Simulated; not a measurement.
**Run report: TaO₃, single-point calculation (part 1 of 2)**

TaO₃ (slab, 4 atoms in the cell), computed with DFT PBE+D3(BJ), scalar-relativistic, plane waves, PAW, spin-polarised.

Figures and captions count atoms from 1; the log counts them from 0 in places.

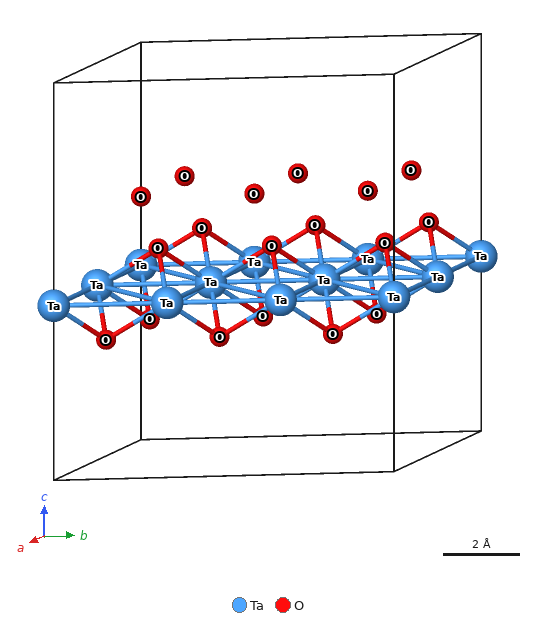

**Figure 1.** The structure (ball-and-stick view of the 2 × 3 repeat of the cell, with the vacuum cut short, seen slightly off an axis).

### Results in brief

- outcome: converged
- electrons treated: 31
- free energy: −11631.1793 eV
- work function, top face: 7.77 eV
- work function, bottom face: 5.39 eV
- Fermi energy: −1.456 eV
- gap on the k-point mesh: none (metallic)
- net moment of the cell: 0.86 μB
- integrated absolute moment: 0.91 μB
- work function (upper face): 7.77 eV
- largest force (length of the vector): 1.004 eV/Å
- hardware: 1 thread of Intel Xeon (Granite Rapids), 32 GiB of memory available, shared host
- wall time: 14 s
- peak memory: 0.52 GiB

Warnings of the run: the exchange-correlation potential is rough where the density is thin. Spin–orbit coupling is left out, which matters for Ta.

### Input file
```yaml
crystal:
  lattice:
    - [3.0290624782, 0.0, 0.0]
    - [-1.5145312391, 2.6232450558, 0.0]
    - [0.0, 0.0, 19.2535936247]
  atoms:
    - { symbol: Ta, position: [0.0, 0.0, 0.266277398] }
    - { symbol: O, position: [0.3333333333, 0.6666666667, 0.324801372] }
    - { symbol: O, position: [0.6666666667, 0.3333333333, 0.207753424] }
    - { symbol: O, position: [0.4444444444, 0.5555555556, 0.4011507553], spin: 2.0 }
basis:
  ecutwfc: 420
kpoints:
  mp_grid: { grid: [9, 9, 1] }
hamiltonian:
  xc: pbe
  dispersion: d3bj
scf:
  occupations: { method: gaussian, width: 0.1 }
output:
  forces: true
  eigenvalues: true
  populations: true
  write_density: true
  write_potential: true
  elf: true
  volumetric_format: npy
magnetization:
  spin_polarized: true
efield:
  axis: 3
  dipole_correction: true
  ramp_width: 0.04
```

Command:
```bash
dft run input.yaml --threads 1 --pin off --max-ram 3072MiB --backend cpu --events-out ev --progress --plain --runs-dir out
```

### What the program printed
```
Engine: dft, x86_64-unknown-linux-gnu
Pseudopotentials: kind: paw
Pseudopotential: Ta, paw, valence charge 13, recommended cutoff 420 eV (normal), Ta.paw
Pseudopotential: O, paw, valence charge 6, recommended cutoff 420 eV (normal), O.paw
Functional definition: PBE
  parameter kappa = 0.804
  parameter beta = 0.06672455060314922
  exchange = pbe_x(kappa = kappa, mu = beta*pi^2/3)
  correlation = pbe_c(beta = beta)
Crystal: 4 atoms, lattice volume = 152.989 Å³
Basis set: ecut = 420 eV, 2957 PW (Γ), exchange–correlation on 48×48×270 points (8 copies of the dense FFT grid, shifted against one another)
Bands: 21, of which v1, the nominal top of the filled ones, is band 16 counted from 1 (15 counted from 0)
Symmetry: 2 space group operations
k-points: 25 of 81 (time reversal used)
Non-local potential: Ta, projectors of the file, l = 0: 3, l = 1: 2, l = 2: 2, l = 3: 1
Non-local potential: O, projectors of the file, l = 0: 2, l = 1: 2, l = 2: 1
PAW form: soft (Blöchl's): semilocal exchange-correlation on the pseudo side does not see the compensation charge
PAW one-centre angular grid: Ta, 590 points (default); XC on 64 Gauss nodes
PAW one-centre angular grid: O, 110 points (default); XC on 64 Gauss nodes
Initial density: superposition of atomic densities (neutral atoms: chi_scale 0, normalization atom)
Starting moments: Σ|m| = 2 μB on 1 of 4 sites
Initial wavefunctions: pseudopotential atomic-orbital guess
Functional: x = pbe(κ = 0.804, μ = 0.2195149727645171), c = pbe(β = 0.06672455060314922)
SCF iter   1: F=—  HF=-11633.264313 eV  |F-HF|=—  |Δ(HF+E_count)|=         —  Δρ=5.58e-2 (↑4.42e-2 ↓5.58e-2)  dr2=1.24e1  dr2_m=9.51e-1  M=0.968 μB ∫|m|=1.036 μB  β_m=0.58  ethr=3.10e-3  p=-0.000 e·Å  D=-3.48e-7 V/Å  ΔV_dip=0.00 eV  dr2_dipole=1.94e-1  V_vac-E_F(+/−)=6.19/6.19 eV  ⟨swp⟩=7.6  Hψ=5639  notcnv=0
Mixer restart at iter 1: flushing history
efield: sawtooth ramp at fractional position 0.7845 (placed from the atoms, in the widest stretch of the axis that holds none; the zero of the levels goes with the place), width 0.0400; the density the first Hamiltonian is built on has a dipole p = -0.000 e·Å; the dipole correction subtracts the counter field D = -3.48e-7 V/Å, which shifts the + side's vacuum level by +0.00 eV against the − side's; the planar-averaged density in the ramp window peaks in size at 4.0e-6 e/Å³
preconditioner: auto → LDOS  [metal: Δε(μ)=0.062 eV  Ē_g=13.225 eV  σ=0.100 eV  W_gap=0.33  n_scr=12 (ndim 8)  ℏωp=14.4 eV  f_vac=0.663  D(μ)=2.43/eV (n_scr^D=10)]
spin=Collinear: LDOS preconditioning applied to the charge; magnetization (m = ρ↑ − ρ↓) channel mixes plain (no charge-response kernel on spin).
SCF iter   2: F=—  HF=-11631.955849 eV  |F-HF|=—  |Δ(HF+E_count)|=    1.31e0  Δρ=3.69e-2 (↑2.98e-2 ↓3.69e-2)  dr2=4.93e0  dr2_m=6.25e-1  M=0.658 μB ∫|m|=0.731 μB  β_m=0.55  ethr=3.10e-3  p=-0.028 e·Å  D=-3.33e-2 V/Å  ΔV_dip=0.64 eV  dr2_dipole=2.04e-1  V_vac-E_F(+/−)=6.39/5.75 eV  ⟨swp⟩=2.6  Hψ=2246  notcnv=0  defer=52
density mixer auto → msr1: a metal under ldos (density of states about μ 1.38 of a free-electron gas's, 12 screened modes)
SCF iter   3: F=—  HF=-11631.263166 eV  |F-HF|=—  |Δ(HF+E_count)|=   6.93e-1  Δρ=9.26e-3 (↑9.26e-3 ↓7.59e-3)  dr2=7.77e-1  dr2_m=4.93e-2  M=0.228 μB ∫|m|=0.380 μB  β_m=0.67  ethr=3.10e-3  p=-0.056 e·Å  D=-6.60e-2 V/Å  ΔV_dip=1.27 eV  dr2_dipole=1.93e-1  V_vac-E_F(+/−)=6.86/5.59 eV  ⟨swp⟩=3.4  Hψ=2162  notcnv=0  defer=52
SCF iter   4: F=—  HF=-11631.156999 eV  |F-HF|=—  |Δ(HF+E_count)|=         —  Δρ=6.01e-3 (↑6.01e-3 ↓5.03e-3)  dr2=1.28e-1  dr2_m=3.75e-2  M=0.465 μB ∫|m|=0.499 μB  β_m=0.67  ethr=2.51e-3  p=-0.084 e·Å  D=-9.89e-2 V/Å  ΔV_dip=1.90 eV  dr2_dipole=3.66e-2  V_vac-E_F(+/−)=7.38/5.48 eV  ⟨swp⟩=1.9  Hψ=1619  notcnv=0  defer=52
Mixer restart at iter 4: flushing history
SCF iter   5: F=—  HF=-11631.179327 eV  |F-HF|=—  |Δ(HF+E_count)|=   2.23e-2  Δρ=7.56e-3 (↑6.55e-3 ↓7.56e-3)  dr2=1.46e-2  dr2_m=6.64e-2  M=0.676 μB ∫|m|=0.700 μB  β_m=0.67  ethr=4.12e-4  p=-0.096 e·Å  D=-1.13e-1 V/Å  ΔV_dip=2.18 eV  dr2_dipole=3.42e-3  V_vac-E_F(+/−)=7.60/5.43 eV  ⟨swp⟩=1.3  Hψ=1083  notcnv=0  defer=52
SCF iter   6: F=-11631.170604 eV  HF=-11631.170064 eV  |F-HF|=5.40e-4  |Δ(HF+E_count)|=   9.26e-3  Δρ=4.62e-3 (↑4.62e-3 ↓4.55e-3)  dr2=1.01e-2  dr2_m=2.49e-2  M=0.752 μB ∫|m|=0.785 μB  β_m=0.75  ethr=4.72e-5  p=-0.105 e·Å  D=-1.24e-1 V/Å  ΔV_dip=2.39 eV  dr2_dipole=3.18e-4  V_vac-E_F(+/−)=7.77/5.38 eV  ⟨swp⟩=2.3  Hψ=1764  notcnv=0  defer=52
SCF iter   7: F=-11631.175060 eV  HF=-11631.179243 eV  |F-HF|=4.18e-3  |Δ(HF+E_count)|=   9.18e-3  Δρ=2.24e-3 (↑1.59e-3 ↓2.24e-3)  dr2=5.97e-3  dr2_m=4.02e-3  M=0.845 μB ∫|m|=0.886 μB  β_m=0.79  ethr=3.25e-5  p=-0.111 e·Å  D=-1.31e-1 V/Å  ΔV_dip=2.52 eV  dr2_dipole=6.52e-4  V_vac-E_F(+/−)=7.89/5.36 eV  ⟨swp⟩=2.2  Hψ=1951  notcnv=0  defer=50
SCF iter   8: F=-11631.177299 eV  HF=-11631.179307 eV  |F-HF|=2.01e-3  |Δ(HF+E_count)|=   6.42e-5  Δρ=1.17e-3 (↑8.87e-4 ↓1.17e-3)  dr2=1.98e-3  dr2_m=1.33e-3  M=0.855 μB ∫|m|=0.899 μB  β_m=0.90  ethr=1.93e-5  p=-0.108 e·Å  D=-1.28e-1 V/Å  ΔV_dip=2.47 eV  dr2_dipole=4.64e-4  V_vac-E_F(+/−)=7.85/5.38 eV  ⟨swp⟩=2.1  Hψ=1651  notcnv=0  defer=50
SCF iter   9: F=-11631.179154 eV  HF=-11631.179310 eV  |F-HF|=1.56e-4  |Δ(HF+E_count)|=   2.42e-6  Δρ=5.46e-4 (↑3.51e-4 ↓5.46e-4)  dr2=1.48e-4  dr2_m=2.49e-4  M=0.855 μB ∫|m|=0.899 μB  β_m=0.93  ethr=6.39e-6  p=-0.105 e·Å  D=-1.24e-1 V/Å  ΔV_dip=2.40 eV  dr2_dipole=1.57e-5  V_vac-E_F(+/−)=7.79/5.39 eV  ⟨swp⟩=2.2  Hψ=1380  notcnv=0  defer=50
SCF iter  10: F=-11631.179274 eV  HF=-11631.179272 eV  |F-HF|=2.01e-6  |Δ(HF+E_count)|=   3.81e-5  Δρ=1.34e-4 (↑8.29e-5 ↓1.34e-4)  dr2=1.12e-5  dr2_m=1.19e-5  M=0.858 μB ∫|m|=0.904 μB  β_m=0.97  ethr=4.78e-7  p=-0.105 e·Å  D=-1.24e-1 V/Å  ΔV_dip=2.38 eV  dr2_dipole=2.26e-7  V_vac-E_F(+/−)=7.78/5.39 eV  ⟨swp⟩=2.2  Hψ=1631  notcnv=0  defer=50
SCF iter  11: F=-11631.179279 eV  HF=-11631.179282 eV  |F-HF|=3.18e-6  |Δ(HF+E_count)|=   1.06e-5  Δρ=9.70e-5 (↑5.60e-5 ↓9.70e-5)  dr2=4.55e-6  dr2_m=7.30e-6  M=0.861 μB ∫|m|=0.907 μB  β_m=0.98  ethr=3.61e-8  p=-0.105 e·Å  D=-1.24e-1 V/Å  ΔV_dip=2.38 eV  dr2_dipole=1.67e-7  V_vac-E_F(+/−)=7.77/5.39 eV  ⟨swp⟩=3.1  Hψ=2175  notcnv=0  defer=50
SCF iter  12: F=-11631.179282 eV  HF=-11631.179283 eV  |F-HF|=4.08e-7  |Δ(HF+E_count)|=   6.74e-7  Δρ=6.17e-5 (↑4.77e-5 ↓6.17e-5)  dr2=1.05e-6  dr2_m=3.81e-6  M=0.861 μB ∫|m|=0.907 μB  β_m=0.99  ethr=1.47e-8  p=-0.105 e·Å  D=-1.24e-1 V/Å  ΔV_dip=2.38 eV  dr2_dipole=4.33e-8  V_vac-E_F(+/−)=7.77/5.39 eV  ⟨swp⟩=2.0  Hψ=1587  notcnv=0  defer=50
SCF iter  13: F=-11631.179283 eV  HF=-11631.179283 eV  |F-HF|=2.15e-7  |Δ(HF+E_count)|=   1.77e-7  Δρ=1.07e-5 (↑6.99e-6 ↓1.07e-5)  dr2=2.28e-7  dr2_m=7.23e-8  M=0.861 μB ∫|m|=0.906 μB  β_m=1.00  ethr=3.39e-9  p=-0.105 e·Å  D=-1.24e-1 V/Å  ΔV_dip=2.38 eV  dr2_dipole=3.76e-8  V_vac-E_F(+/−)=7.77/5.39 eV  ⟨swp⟩=2.7  Hψ=1754  notcnv=0  defer=50
SCF iter  14: F=-11631.179283 eV  HF=-11631.179283 eV  |F-HF|=3.21e-8  |Δ(HF+E_count)|=   4.02e-7  Δρ=3.58e-6 (↑2.30e-6 ↓3.58e-6)  dr2=2.02e-8  dr2_m=5.56e-9  M=0.861 μB ∫|m|=0.907 μB  β_m=0.94  ethr=7.34e-10  p=-0.105 e·Å  D=-1.24e-1 V/Å  ΔV_dip=2.38 eV  dr2_dipole=8.04e-10  V_vac-E_F(+/−)=7.77/5.39 eV  ⟨swp⟩=2.3  Hψ=1645  notcnv=0  defer=50
SCF iter  15: F=-11631.179283 eV  HF=-11631.179283 eV  |F-HF|=3.07e-9  |Δ(HF+E_count)|=   3.73e-8  Δρ=1.26e-6 (↑1.10e-6 ↓1.26e-6)  dr2=1.01e-8  dr2_m=6.91e-10  M=0.861 μB ∫|m|=0.907 μB  ethr=6.51e-11  p=-0.105 e·Å  D=-1.24e-1 V/Å  ΔV_dip=2.38 eV  dr2_dipole=1.43e-9  V_vac-E_F(+/−)=7.77/5.39 eV  ⟨swp⟩=16.4  Hψ=9220  notcnv=0
SCF 1 converged in 15 iterations: F = -11631.179283 eV  dr2 = 1.01e-8
  greatest PAW one-centre occupation: 0.999 electrons in one spin orbital (limit 2), on the Ta atom at site 0 (counted from 0), in its partial waves of l = 0
```

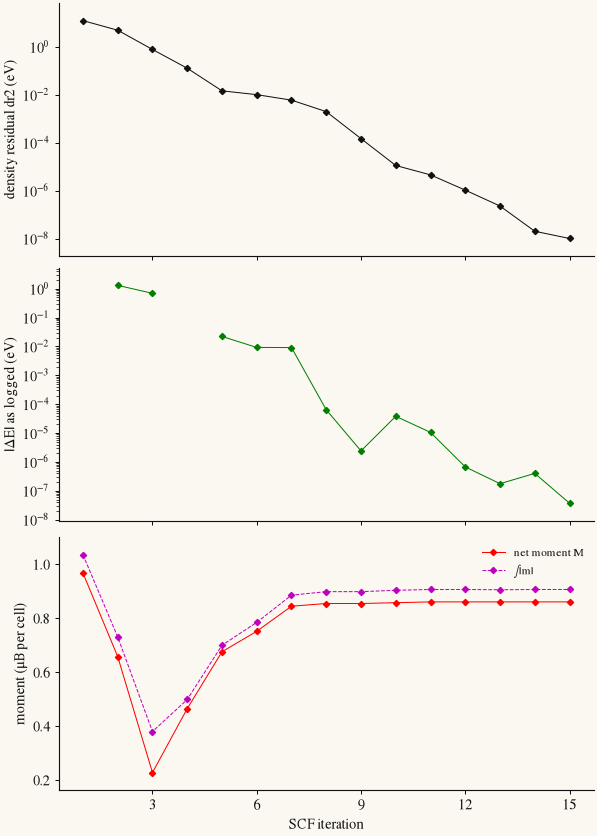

**Figure 2.** Convergence of the self-consistent field: density residual dr2, size of the energy change and magnetic moment against the SCF iteration. The residual falls at every step. The net moment goes from 1.0 to 0.9 μB per cell, with excursions between 0.2 and 1.0 on the way.
